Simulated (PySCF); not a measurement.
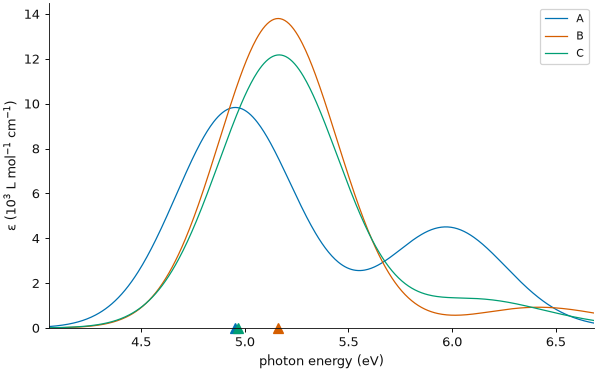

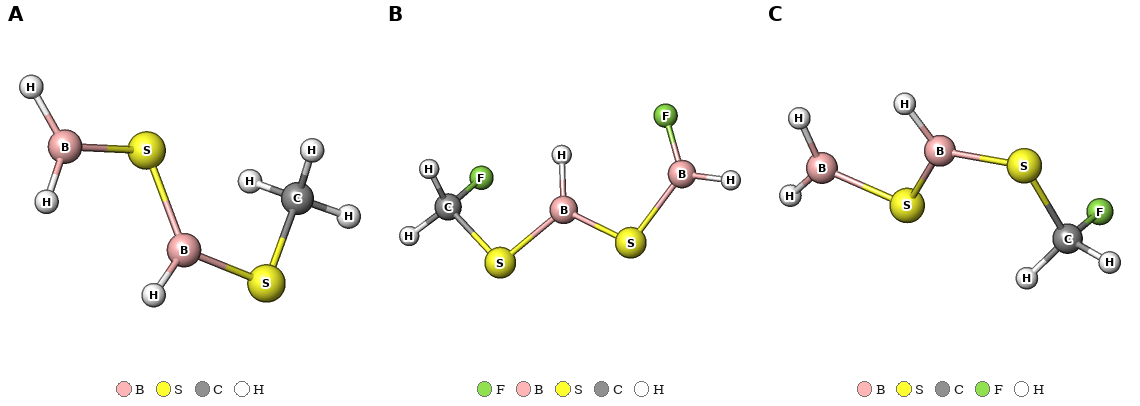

Related molecules: A is CH₆B₂S₂, SMILES BSBSC; B is CH₄B₂F₂S₂, SMILES FBSBSCF; C is CH₅B₂FS₂, SMILES BSBSCF. Vertical TDDFT absorption, B3LYP/def2-SVPD in PySCF, at a GFN2-xTB geometry (no frequency check); Gaussians of 1/e half-width 0.40 eV, triangles mark S1, and the range ends where the computed states of one molecule run out.

Question: How does the lowest singlet move?

Answer: A: 4.95 eV (f = 0.242, mainly HOMO → LUMO (98 %)) (S2 lies within 0.06 eV, too close to order); B: 5.16 eV (f = 0.339, mainly HOMO → LUMO (96 %)); C: 4.97 eV (f = 0.029, mainly HOMO−1 → LUMO (79 %)). From A to B it shifts 0.21 eV to the blue. From A to C it hardly moves; the leading orbital pair differs.

Question: And the brightest state of each within the range drawn?

Answer: A: S1 at 4.95 eV, f = 0.24; B: S1 at 5.16 eV, f = 0.34; C: S2 at 5.18 eV, f = 0.28.

Limits of at least one run: core orbitals are frozen in the response; one conformer of a flexible molecule; the tight-binding geometry is rougher than a DFT one and adds to the error.

Timing: 3 timed runs behind this (TDDFT B3LYP/def2-SVPD; inputs of 11 atoms) took 17 to 31 s of wall time each, on one thread of Arm Neoverse V1. The hosts were shared with other jobs, which can slow a run.
